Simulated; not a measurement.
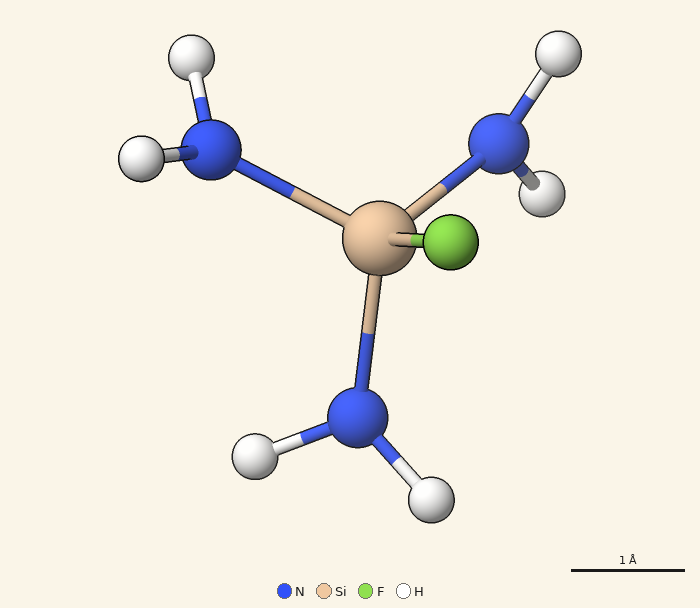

The structure as it stands in the input.

The calculation was set up as follows.

```yaml
crystal:
  periodic: [false, false, false]
  atoms:
    - {symbol: N, position_ang: [-1.479797, -0.660943, -0.003954]}
    - {symbol: Si, position_ang: [-0.084248, 0.307640, -0.010522]}
    - {symbol: N, position_ang: [0.807051, 0.058693, 1.413144]}
    - {symbol: N, position_ang: [0.866628, -0.030011, -1.376649]}
    - {symbol: F, position_ang: [-0.528460, 1.851448, -0.074159]}
    - {symbol: H, position_ang: [-2.324305, -0.402493, 0.476217]}
    - {symbol: H, position_ang: [-1.639687, -1.321372, -0.743749]}
    - {symbol: H, position_ang: [0.498814, -0.611150, 2.095066]}
    - {symbol: H, position_ang: [1.441833, 0.739545, 1.792156]}
    - {symbol: H, position_ang: [0.703998, 0.387457, -2.276409]}
    - {symbol: H, position_ang: [1.803571, -0.375817, -1.270445]}
basis:
  gaussian: {orbitals: "6-31G*"}
hamiltonian: {xc: {name: BLYP}, dispersion: d3bj}
md: {timestep: 1 fs, n_steps: 50, ensemble: nve, temperature: 700, initial_velocities: maxwell_boltzmann, seed: 846}
```

Command:

```sh
dft run in.yaml --threads 4 --pin off --events-out ev --progress --plain --max-ram 10444MiB
```

Output (its end):

```
mean field -15163.17004127 eV, -557.2362210510 hartree, gradient 1.5e-5 eV, S^2 0.000000; 1 other end points of the search recorded, 0 dependent functions left out
the calculation of the forces begins
reference -15163.17033882 eV, -557.2362319857 hartree; 25, 25 occupied and 66, 66 virtual orbitals, 1142 factors
md step    50: t =    50.00 fs  T =   446.3 K  F+E_penalty+E_count = -15163.63018105 eV  E_kin = 0.519155 eV  conserved = -15163.11102653 eV  (28 SCF iters, 3 dispersion substeps)
Total energy: -15163.63047860 eV, -557.2531418106 hartree
Atom 0 at    -1.535711    -0.557468    -0.138189 Å, force    -0.079304    -0.948848    -0.284060 eV/Å
Atom 1 at    -0.086061     0.333435    -0.014717 Å, force    -0.138922    -1.691596     0.870830 eV/Å
Atom 2 at     0.920619     0.045278     1.362899 Å, force     1.748142     0.145831     0.909186 eV/Å
Atom 3 at     0.915872    -0.128275    -1.299895 Å, force     1.150261    -0.530899     1.500204 eV/Å
Atom 4 at    -0.652494     1.815053    -0.002245 Å, force    -0.387967     1.837328    -0.065969 eV/Å
Atom 5 at    -2.345073    -0.183195     0.330394 Å, force    -0.614769    -0.096607     0.140832 eV/Å
Atom 6 at    -1.590775    -1.568087    -0.363448 Å, force     0.064383     0.812311     0.323532 eV/Å
Atom 7 at     0.724650    -0.189092     2.357946 Å, force    -0.279642     0.270099    -1.058501 eV/Å
Atom 8 at     1.936350     0.335164     1.288966 Å, force    -1.302374    -0.307420     0.139238 eV/Å
Atom 9 at     0.764143     0.125266    -2.226967 Å, force    -0.496514     0.679824    -2.215373 eV/Å
Atom 10 at     1.897756    -0.022614    -1.055655 Å, force     0.336706    -0.170023    -0.259920 eV/Å
Dipole moment:     0.222451    -0.185442     0.110465 e Å
```

The calculation finished and met its thresholds.

Timing: the run behind this (11 atoms in its input) took 76 s of wall time on 4 threads of Arm Neoverse N1. The host was shared with other jobs. The program was a development build.
